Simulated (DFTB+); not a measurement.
# Run report: C$_{2}$H$_{6}$AlO, geometry relaxation (part 1 of 4)

C$_{2}$H$_{6}$AlO, multiplicity 2, computed with GFN1-xTB, R-SCC, dispersion built in (DFTB+ 25.1).

The geometry comes from this level: PBE0-D4/def2-TZVP.

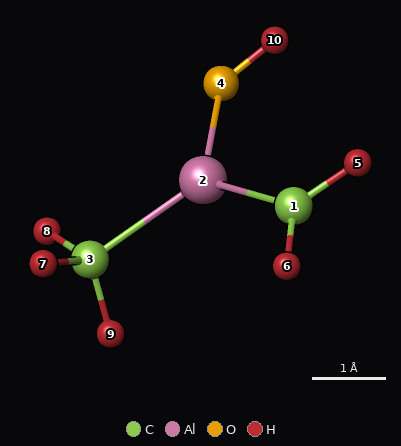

Figure 1. The structure as given in the input (ball-and-stick view, seen at a tilt; atoms are numbered from 1 in the order of the input). Sticks mark near contacts. Bond lengths as drawn: Al–C 1.93 to 1.94 Å, Al–O 1.70 Å, C–H 1.09 Å and H–O 0.96 Å.

### Results in brief

| quantity | value |
| --- | --- |
| outcome | converged |
| Mermin free energy | −13.403344 hartree |
| basis functions | 33 |
| largest force | 0.069 eV/Å |
| dipole moment | 0.37 D |
| hardware | 1 thread of AMD EPYC (Zen 3), 24 GiB of memory available, shared host |
| wall time | 0.85 s |
| peak memory | 0.072 GiB |

### Notes

Settings noted for this run: optimiser. Further notes kept with the run: no spin polarisation.

### Input (dftb_in.hsd)
```
Geometry = GenFormat {
  <<< "start.gen"
}

Driver = ConjugateGradient {
  MovedAtoms = 1:-1
  MaxForceComponent = 0.001
  MaxSteps = 100
  AppendGeometries = Yes
}

Hamiltonian = xTB {
  Method = "GFN1-xTB"
  Filling = Fermi {
    Temperature [Kelvin] = 300
  }
  SpinPolarisation = Colinear {
    UnpairedElectrons = 1
  }
  SpinConstants = {
    ShellResolvedSpin = No
    C = 0.0
    Al = 0.0
    O = 0.0
    H = 0.0
  }
}

Analysis = {
  PrintForces = Yes
}

Options = {
  WriteResultsTag = Yes
}

InputVersion = 25.1
```

### File start.gen
```
10 C
C Al O H
   1  1     -1.161000      1.461300     -0.103700
   2  2      0.239900      0.146200     -0.262300
   3  1      0.275000     -1.502600      0.764000
   4  3      1.525500      0.414700     -1.346400
   5  4     -1.207100      2.394800     -0.663300
   6  4     -2.013100      1.356400      0.567300
   7  4     -0.629800     -2.095700      0.597500
   8  4      1.136100     -2.121900      0.503400
   9  4      0.320800     -1.299700      1.838900
  10  4      1.596800      1.195200     -1.892400
```

Launched with:
```bash
dftb+ > dftb.out
```

### Log
```
|  DFTB+ development version (commit: a23bfb2)

Reading input file 'dftb_in.hsd'
Parser version: 14

--------------------------------------------------------------------------------
WARNING!
-> This driver is deprecated and will be removed in future versions.
Please use the GeometryOptimisation driver instead.
Path: dftbplusinput/Driver/ConjugateGradient
Line: 5-10 (File: dftb_in.hsd)

Processed input in HSD format written to 'dftb_pin.hsd'

Starting initialization...
--------------------------------------------------------------------------------
OpenMP threads:              1
Chosen random seed:          197402869
Current stacksize:           unlimited
Mode:                        Conjugate gradient relaxation
Self consistent charges:     Yes
SCC-tolerance:                 0.100000E-04
Max. scc iterations:                    100
Shell resolved Hubbard:      Yes
Spin polarisation:           Yes
Nr. of up electrons:            12.000000
Nr. of down electrons:          11.000000
Periodic boundaries:         No
Electronic solver:           Relatively robust
Mixer:                       Broyden mixer
Mixing parameter:                  0.200000
Nr. of chrg. vec. in memory:            100
Max. SCC-cycles:                        100
Nr. of moved atoms:                      10
Max. nr. of geometry steps:             100
Force tolerance:               0.100000E-02
tblite library version:      0.3.0
-> parametrization:          GFN1-xTB
-> repulsion:                Yes
-> dispersion:               Yes
-> halogen bonding:          Yes
-> electrostatics:           Yes
   -> isotropic:             Yes
   -> anisotropic:           No
   -> third-order:           Yes
Electronic temperature:              0.950045E-03 H      0.258520E-01 eV
Initial charges:             Set automatically (system chrg:   0.000E+00)
Included shells:             C:  s, p
                            Al:  s, p, d
                             O:  s, p
                             H:  s, s2
Spin coupling constants:     C   1(s)-1(s):   0.000000E+00
                             C   1(s)-2(p):   0.000000E+00
                             C   2(p)-1(s):   0.000000E+00
                             C   2(p)-2(p):   0.000000E+00
                             Al  1(s)-1(s):   0.000000E+00
                             Al  1(s)-2(p):   0.000000E+00
                             Al  1(s)-3(d):   0.000000E+00
                             Al  2(p)-1(s):   0.000000E+00
                             Al  2(p)-2(p):   0.000000E+00
                             Al  2(p)-3(d):   0.000000E+00
                             Al  3(d)-1(s):   0.000000E+00
                             Al  3(d)-2(p):   0.000000E+00
                             Al  3(d)-3(d):   0.000000E+00
                             O   1(s)-1(s):   0.000000E+00
                             O   1(s)-2(p):   0.000000E+00
                             O   2(p)-1(s):   0.000000E+00
                             O   2(p)-2(p):   0.000000E+00
                             H   1(s)-1(s):   0.000000E+00
                             H   1(s)-2(s):   0.000000E+00
                             H   2(s)-1(s):   0.000000E+00
                             H   2(s)-2(s):   0.000000E+00
Extra options:
                             Mulliken analysis
Force type                   original

--------------------------------------------------------------------------------

***  Geometry step: 0

 iSCC Total electronic   Diff electronic      SCC error
    1   -0.13419391E+02    0.00000000E+00    0.94753827E+00
    2   -0.12400086E+02   -0.13419391E+02    0.14154235E+01
    3   -0.13514142E+02    0.10193049E+01    0.22378847E+00
    4   -0.13522822E+02   -0.11140567E+01    0.15338730E+00
    5   -0.13526242E+02   -0.86798459E-02    0.46266608E-01
    6   -0.13526421E+02   -0.34193804E-02    0.11318693E-01
    7   -0.13526420E+02   -0.17896011E-03    0.59229146E-02
    8   -0.13526425E+02    0.30934486E-06    0.18084613E-02
    9   -0.13526425E+02   -0.43396004E-05    0.18603465E-03
   10   -0.13526425E+02   -0.48024667E-06    0.19022327E-03
   11   -0.13526425E+02    0.19345485E-08    0.40509692E-05

Total Energy:                      -13.3989065922 H         -364.6028 eV
Extrapolated to 0K:                -13.3989065922 H         -364.6028 eV
Total Mermin free energy:          -13.3989065922 H         -364.6028 eV
Force related energy:              -13.3989065922 H         -364.6028 eV

Maximal force component:             0.566070E-02
Averaged force norm:                 0.422207E-02

--------------------------------------------------------------------------------

***  Geometry step: 1

 iSCC Total electronic   Diff electronic      SCC error
    1   -0.13528215E+02    0.00000000E+00    0.84321029E-02
    2   -0.13528240E+02   -0.17900792E-02    0.51906770E-02
    3   -0.13528247E+02   -0.25328042E-04    0.14531926E-02
    4   -0.13528247E+02   -0.64569875E-05    0.14224828E-03
    5   -0.13528247E+02   -0.19167175E-06    0.70507568E-04
    6   -0.13528247E+02   -0.21168297E-07    0.28283075E-04
    7   -0.13528247E+02   -0.15905641E-08    0.35951704E-05

Total Energy:                      -13.3993583614 H         -364.6151 eV
Extrapolated to 0K:                -13.3993583614 H         -364.6151 eV
Total Mermin free energy:          -13.3993583614 H         -364.6151 eV
Force related energy:              -13.3993583614 H         -364.6151 eV

Maximal force component:             0.835709E-02
Averaged force norm:                 0.557927E-02

--------------------------------------------------------------------------------

***  Geometry step: 2

 iSCC Total electronic   Diff electronic      SCC error
    1   -0.13530035E+02    0.00000000E+00    0.13445181E-01
    2   -0.13530099E+02   -0.17876535E-02    0.82363313E-02
    3   -0.13530115E+02   -0.64491698E-04    0.23793317E-02
    4   -0.13530115E+02   -0.15589038E-04    0.21175096E-03
    5   -0.13530115E+02   -0.50578562E-06    0.12128564E-03
    6   -0.13530115E+02   -0.54719056E-07    0.47655425E-04
    7   -0.13530115E+02   -0.54070846E-08    0.57025895E-05

Total Energy:                      -13.3981984646 H         -364.5835 eV
Extrapolated to 0K:                -13.3981984646 H         -364.5835 eV
Total Mermin free energy:          -13.3981984646 H         -364.5835 eV
Force related energy:              -13.3981984646 H         -364.5835 eV

Maximal force component:             0.307911E-01
Averaged force norm:                 0.165163E-01

--------------------------------------------------------------------------------

***  Geometry step: 3

 iSCC Total electronic   Diff electronic      SCC error
    1   -0.13528189E+02    0.00000000E+00    0.13222577E-01
    2   -0.13528249E+02    0.19265113E-02    0.82024756E-02
    3   -0.13528264E+02   -0.59708897E-04    0.23099059E-02
    4   -0.13528265E+02   -0.15377767E-04    0.23237313E-03
    5   -0.13528265E+02   -0.52145573E-06    0.12158562E-03
    6   -0.13528265E+02   -0.44773827E-07    0.48270724E-04
    7   -0.13528265E+02   -0.56303406E-08    0.60429190E-05

Total Energy:                      -13.3993584186 H         -364.6151 eV
Extrapolated to 0K:                -13.3993584186 H         -364.6151 eV
Total Mermin free energy:          -13.3993584186 H         -364.6151 eV
Force related energy:              -13.3993584186 H         -364.6151 eV

Maximal force component:             0.845757E-02
Averaged force norm:                 0.564251E-02

--------------------------------------------------------------------------------

***  Geometry step: 4

 iSCC Total electronic   Diff electronic      SCC error
    1   -0.13527409E+02    0.00000000E+00    0.33987287E-02
    2   -0.13527416E+02    0.85533828E-03    0.21061219E-02
    3   -0.13527418E+02   -0.63312526E-05    0.75985635E-03
    4   -0.13527418E+02   -0.19562251E-05    0.13444007E-03
    5   -0.13527418E+02   -0.39091058E-07    0.40397457E-04
    6   -0.13527418E+02   -0.10252419E-07    0.15656289E-04
    7   -0.13527418E+02   -0.27358915E-09    0.12958295E-05

Total Energy:                      -13.3999605008 H         -364.6315 eV
Extrapolated to 0K:                -13.3999605008 H         -364.6315 eV
Total Mermin free energy:          -13.3999605008 H         -364.6315 eV
Force related energy:              -13.3999605008 H         -364.6315 eV

Maximal force component:             0.480878E-02
Averaged force norm:                 0.415100E-02

--------------------------------------------------------------------------------

***  Geometry step: 5

 iSCC Total electronic   Diff electronic      SCC error
    1   -0.13525158E+02    0.00000000E+00    0.50346914E-02
    2   -0.13525175E+02    0.22594489E-02    0.30869346E-02
    3   -0.13525180E+02   -0.16533818E-04    0.12631844E-02
    4   -0.13525180E+02   -0.50835811E-05    0.24317819E-03
    5   -0.13525180E+02   -0.86302588E-07    0.66395850E-04
    6   -0.13525180E+02   -0.32769556E-07    0.30878499E-04
    7   -0.13525180E+02   -0.81788798E-09    0.23659544E-05

Total Energy:                      -13.4004354547 H         -364.6444 eV
Extrapolated to 0K:                -13.4004354547 H         -364.6444 eV
Total Mermin free energy:          -13.4004354547 H         -364.6444 eV
Force related energy:              -13.4004354547 H         -364.6444 eV

Maximal force component:             0.779547E-02
Averaged force norm:                 0.439954E-02

--------------------------------------------------------------------------------

***  Geometry step: 6

 iSCC Total electronic   Diff electronic      SCC error
    1   -0.13519248E+02    0.00000000E+00    0.72134691E-02
    2   -0.13519290E+02    0.59319396E-02    0.42054681E-02
    3   -0.13519303E+02   -0.42488274E-04    0.21199882E-02
    4   -0.13519304E+02   -0.12932007E-04    0.45421118E-03
    5   -0.13519304E+02   -0.20221021E-06    0.11553248E-03
    6   -0.13519304E+02   -0.10818622E-06    0.56773409E-04
    7   -0.13519304E+02   -0.32832119E-08    0.45053811E-05

Total Energy:                      -13.3998547676 H         -364.6286 eV
Extrapolated to 0K:                -13.3998547676 H         -364.6286 eV
Total Mermin free energy:          -13.3998547676 H         -364.6286 eV
Force related energy:              -13.3998547676 H         -364.6286 eV

Maximal force component:             0.132179E-01
Averaged force norm:                 0.925346E-02

--------------------------------------------------------------------------------

***  Geometry step: 7

 iSCC Total electronic   Diff electronic      SCC error
    1   -0.13524415E+02    0.00000000E+00    0.59526562E-02
    2   -0.13524445E+02   -0.51115117E-02    0.35568636E-02
    3   -0.13524454E+02   -0.29873649E-04    0.17451295E-02
    4   -0.13524454E+02   -0.92388192E-05    0.33014721E-03
    5   -0.13524455E+02   -0.16303249E-06    0.77872027E-04
    6   -0.13524455E+02   -0.63717478E-07    0.51423646E-04
    7   -0.13524455E+02   -0.11430217E-08    0.36067693E-05

Total Energy:                      -13.4004573885 H         -364.6450 eV
Extrapolated to 0K:                -13.4004573885 H         -364.6450 eV
Total Mermin free energy:          -13.4004573885 H         -364.6450 eV
Force related energy:              -13.4004573885 H         -364.6450 eV

Maximal force component:             0.854691E-02
Averaged force norm:                 0.493538E-02

--------------------------------------------------------------------------------

***  Geometry step: 8

 iSCC Total electronic   Diff electronic      SCC error
    1   -0.13521685E+02    0.00000000E+00    0.10506902E-01
    2   -0.13521721E+02    0.27699246E-02    0.59847307E-02
    3   -0.13521731E+02   -0.36726238E-04    0.25524387E-02
    4   -0.13521731E+02   -0.94035776E-05    0.37771672E-03
    5   -0.13521731E+02   -0.50622369E-06    0.92883490E-04
    6   -0.13521731E+02   -0.39742575E-07    0.38382626E-04
    7   -0.13521731E+02   -0.69876016E-08    0.56400741E-05

Total Energy:                      -13.4006988765 H         -364.6516 eV
Extrapolated to 0K:                -13.4006988765 H         -364.6516 eV
Total Mermin free energy:          -13.4006988765 H         -364.6516 eV
Force related energy:              -13.4006988765 H         -364.6516 eV

Maximal force component:             0.161864E-01
Averaged force norm:                 0.999675E-02

--------------------------------------------------------------------------------

***  Geometry step: 9

 iSCC Total electronic   Diff electronic      SCC error
    1   -0.13523350E+02    0.00000000E+00    0.45087759E-02
    2   -0.13523357E+02   -0.16185335E-02    0.25759866E-02
    3   -0.13523358E+02   -0.68584631E-05    0.10803709E-02
    4   -0.13523359E+02   -0.17812006E-05    0.16108012E-03
    5   -0.13523359E+02   -0.82145386E-07    0.38372980E-04
    6   -0.13523359E+02   -0.72534991E-08    0.98475729E-05

Total Energy:                      -13.4010046905 H         -364.6599 eV
Extrapolated to 0K:                -13.4010046905 H         -364.6599 eV
Total Mermin free energy:          -13.4010046905 H         -364.6599 eV
Force related energy:              -13.4010046905 H         -364.6599 eV

Maximal force component:             0.833382E-02
Averaged force norm:                 0.527704E-02

--------------------------------------------------------------------------------

***  Geometry step: 10

 iSCC Total electronic   Diff electronic      SCC error
    1   -0.13526266E+02    0.00000000E+00    0.34304209E-02
    2   -0.13526278E+02   -0.29077525E-02    0.25322127E-02
    3   -0.13526280E+02   -0.11209889E-04    0.16780838E-02
    4   -0.13526280E+02   -0.27397994E-05    0.17846931E-03
    5   -0.13526280E+02   -0.73633947E-07    0.36339300E-04
    6   -0.13526280E+02   -0.15372640E-07    0.17460281E-04
    7   -0.13526280E+02   -0.16332038E-08    0.20258003E-05

Total Energy:                      -13.4015418702 H         -364.6745 eV
Extrapolated to 0K:                -13.4015418702 H         -364.6745 eV
Total Mermin free energy:          -13.4015418702 H         -364.6745 eV
Force related energy:              -13.4015418702 H         -364.6745 eV

Maximal force component:             0.321064E-02
Averaged force norm:                 0.294513E-02

--------------------------------------------------------------------------------

***  Geometry step: 11

 iSCC Total electronic   Diff electronic      SCC error
    1   -0.13528433E+02    0.00000000E+00    0.39306361E-02
    2   -0.13528466E+02   -0.21523343E-02    0.23976519E-02
    3   -0.13528474E+02   -0.33562020E-04    0.25232714E-02
    4   -0.13528475E+02   -0.78048102E-05    0.29566134E-03
    5   -0.13528475E+02   -0.47054899E-06    0.88616543E-04
    6   -0.13528475E+02   -0.39262153E-07    0.31218010E-04
    7   -0.13528475E+02   -0.56959468E-08    0.39956029E-05

Total Energy:                      -13.4007860089 H         -364.6539 eV
Extrapolated to 0K:                -13.4007860089 H         -364.6539 eV
Total Mermin free energy:          -13.4007860089 H         -364.6539 eV
Force related energy:              -13.4007860089 H         -364.6539 eV

Maximal force component:             0.184114E-01
Averaged force norm:                 0.108184E-01

--------------------------------------------------------------------------------

***  Geometry step: 12

 iSCC Total electronic   Diff electronic      SCC error
    1   -0.13526654E+02    0.00000000E+00    0.34637304E-02
    2   -0.13526681E+02    0.18201308E-02    0.21258724E-02
    3   -0.13526687E+02   -0.26403226E-04    0.22297136E-02
    4   -0.13526687E+02   -0.61118465E-05    0.25484511E-03
    5   -0.13526687E+02   -0.38672682E-06    0.95387501E-04
    6   -0.13526687E+02   -0.39788700E-07    0.23543282E-04
    7   -0.13526687E+02   -0.25183873E-08    0.31716046E-05

Total Energy:                      -13.4015545749 H         -364.6749 eV
Extrapolated to 0K:                -13.4015545749 H         -364.6749 eV
Total Mermin free energy:          -13.4015545749 H         -364.6749 eV
Force related energy:              -13.4015545749 H         -364.6749 eV

Maximal force component:             0.442298E-02
Averaged force norm:                 0.345495E-02
```
